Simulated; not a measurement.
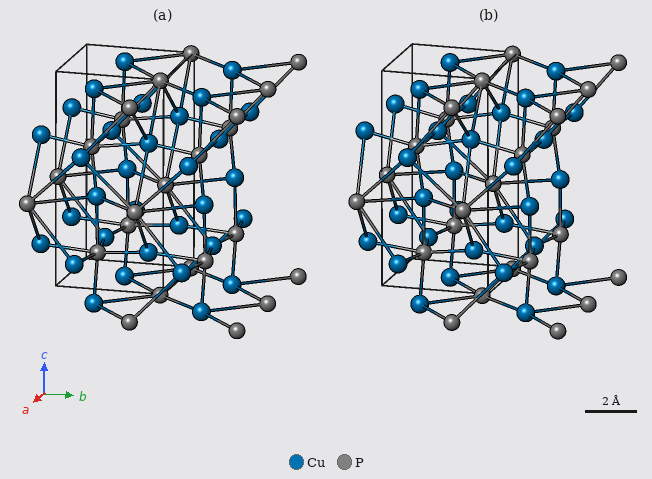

The structure of a crystal of Cu3P2 (a generated structure, set up in P1) (coarse preliminary run) before (left) and after (right) a relaxation, at one scale.

A ball-and-stick model of the cell of the calculation, repeated 2 × 2 × 1 with one cell outlined, seen slightly off an axis.

All numbers below come from DFT PBE, scalar-relativistic, plane waves, PAW.

Input
```yaml
crystal:
  lattice:
    - [-4.3561097493, 0.0114329655, 0.008969347]
    - [0.008969347, 0.0152881793, -4.4061752811]
    - [0.0228659311, -8.726699021, 0.0305763586]
  atoms:
    - { symbol: Cu, position: [-0.0068798957, 0.5163918702, 0.7444118276] }
    - { symbol: Cu, position: [2.14585e-05, 0.4567544635, 0.2450463703] }
    - { symbol: Cu, position: [0.4811896358, 0.491924001, -0.0003798378] }
    - { symbol: Cu, position: [0.5026486467, 0.521672286, 0.5023616085] }
    - { symbol: Cu, position: [0.5216958836, 0.0120435358, 0.7711427133] }
    - { symbol: Cu, position: [0.5255123711, 0.0108488526, 0.2629794673] }
    - { symbol: P, position: [0.5150187482, 0.4784820279, 0.7335569216] }
    - { symbol: P, position: [0.4788510309, 0.5263097555, 0.2374338834] }
    - { symbol: P, position: [0.004440803, -0.0279972376, -0.0039366006] }
    - { symbol: P, position: [-0.0224986822, 0.0135704451, 0.5073836464] }
basis:
  ecutwfc: 420
kpoints:
  mp_grid: { grid: [6, 6, 4] }
hamiltonian:
  xc: pbe
scf:
  occupations: { method: gaussian, width: 0.2 }
  lower_state_search: "off"
output:
  forces: true
  stress: true
  eigenvalues: true
relax:
  adjacent_minimum: "off"
  f_tol: 0.025
  max_steps: 60
  cell: { stress_tol: 0.25 }
```

Launched with:
```bash
dft run input.yaml --threads 1 --pin off --max-ram 2048MiB --backend cpu --events-out ev --progress --plain --runs-dir out
```

### What changed between the two?

The run was cut off at its time limit before the relaxation converged, so the last structure is only a point on the way. After 1 geometry step the energy has fallen by 0.968 eV per cell of the calculation. The largest force component goes from 2.4 to 0.99 eV/Å. The pressure goes from −0.32 to −1.00 GPa. The largest move relative to the cell is that of Cu5, 0.17 Å along [1 −1 1]. By element the largest moves are Cu 0.17 Å, P 0.15 Å. The drawn cell changes as follows: a 4.356 → 4.333 Å (−0.5 %), b 4.406 → 4.345 Å (−1.4 %), c 8.727 → 8.744 Å (+0.2 %), α 90.4° → 90.6°, β 90.3° → 90.1°, γ 90.2° → 90.1°; the volume changes by −1.7 %. Among the contacts that change: Cu3–P9 2.971 → 2.795 Å, Cu6–P10 2.895 → 2.746 Å, Cu1–P9 2.965 → 2.845 Å, Cu5–P9 3.001 → 2.887 Å. Among the angles between lasting bonds that change: P7–Cu5–P7 162.9° → 155.2°, Cu5–P7–Cu5 162.9° → 155.2°, Cu6–P8–Cu6 164.4° → 157.4°. The space group stays P1 (No. 1). Cost: 4.6 min on 1 thread of Intel(R) Xeon(R) Platinum 8488C (Sapphire Rapids) (shared host), peak memory 0.96 GiB.
